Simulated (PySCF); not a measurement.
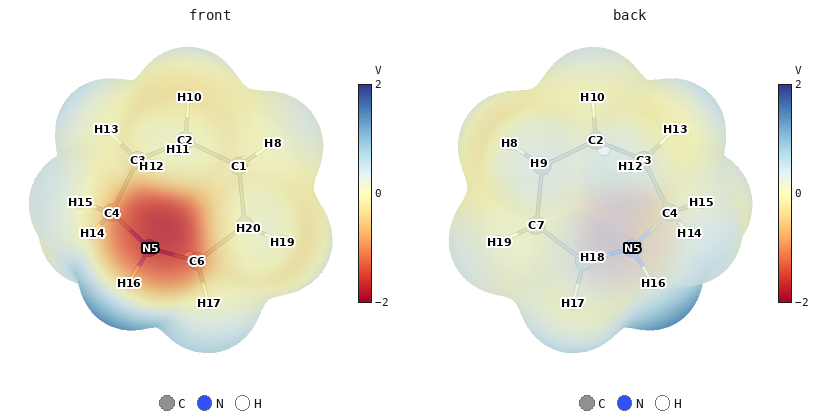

Figure. C₆H₁₃N (hexamethyleneimine). The molecular electrostatic potential painted on the density surface at 0.002 e/bohr³, seen from the front and from behind; red is negative and blue positive.

Geometry: GFN2-xTB, coordinate held.

Level of theory: PBE0/pcSseg-1, SCF density, gas phase, non-relativistic in PySCF.

```json
{"atom": "C", "x (Å)": "0.5499", "y (Å)": "-1.5519", "z (Å)": "-0.1271"}
{"atom": "C", "x (Å)": "1.4700", "y (Å)": "-0.3564", "z (Å)": "0.1185"}
{"atom": "C", "x (Å)": "1.0869", "y (Å)": "0.8548", "z (Å)": "-0.7328"}
{"atom": "C", "x (Å)": "0.0245", "y (Å)": "1.7532", "z (Å)": "-0.0879"}
{"atom": "N", "x (Å)": "-0.8934", "y (Å)": "1.0326", "z (Å)": "0.7939"}
{"atom": "C", "x (Å)": "-1.5469", "y (Å)": "-0.0929", "z (Å)": "0.1199"}
{"atom": "C", "x (Å)": "-0.8357", "y (Å)": "-1.3961", "z (Å)": "0.4924"}
{"atom": "H", "x (Å)": "1.0117", "y (Å)": "-2.4495", "z (Å)": "0.2919"}
{"atom": "H", "x (Å)": "0.4519", "y (Å)": "-1.7075", "z (Å)": "-1.2049"}
{"atom": "H", "x (Å)": "2.4909", "y (Å)": "-0.6526", "z (Å)": "-0.1349"}
{"atom": "H", "x (Å)": "1.4451", "y (Å)": "-0.0821", "z (Å)": "1.1731"}
{"atom": "H", "x (Å)": "0.7315", "y (Å)": "0.5015", "z (Å)": "-1.7033"}
{"atom": "H", "x (Å)": "1.9705", "y (Å)": "1.4684", "z (Å)": "-0.9210"}
{"atom": "H", "x (Å)": "-0.5093", "y (Å)": "2.2900", "z (Å)": "-0.8907"}
{"atom": "H", "x (Å)": "0.5165", "y (Å)": "2.5022", "z (Å)": "0.5411"}
{"atom": "H", "x (Å)": "-1.6271", "y (Å)": "1.7105", "z (Å)": "0.9863"}
{"atom": "H", "x (Å)": "-2.5788", "y (Å)": "-0.1638", "z (Å)": "0.4768"}
{"atom": "H", "x (Å)": "-1.5783", "y (Å)": "0.0337", "z (Å)": "-0.9710"}
{"atom": "H", "x (Å)": "-1.4574", "y (Å)": "-2.2418", "z (Å)": "0.1888"}
{"atom": "H", "x (Å)": "-0.7444", "y (Å)": "-1.4135", "z (Å)": "1.5795"}
```

Q: Describe the electrostatic potential map.

A: The most negative region (about −1.7 V, or −39 kcal/mol for a unit charge) lies over N5, the most positive (about +1.3 V, or +30 kcal/mol for a unit charge) over H16. N5 is a likely acceptor of a hydrogen bond.

Q: What dipole moment does the calculation give?

A: Its dipole moment is 1.09 D.

Cost: the PBE0/pcSseg-1 NMR shielding run behind this (20 atoms in its input) took 35 s of wall time on one thread of Arm Neoverse V1, with a peak memory of 0.83 GiB. The host was shared with other jobs, which can slow a run.
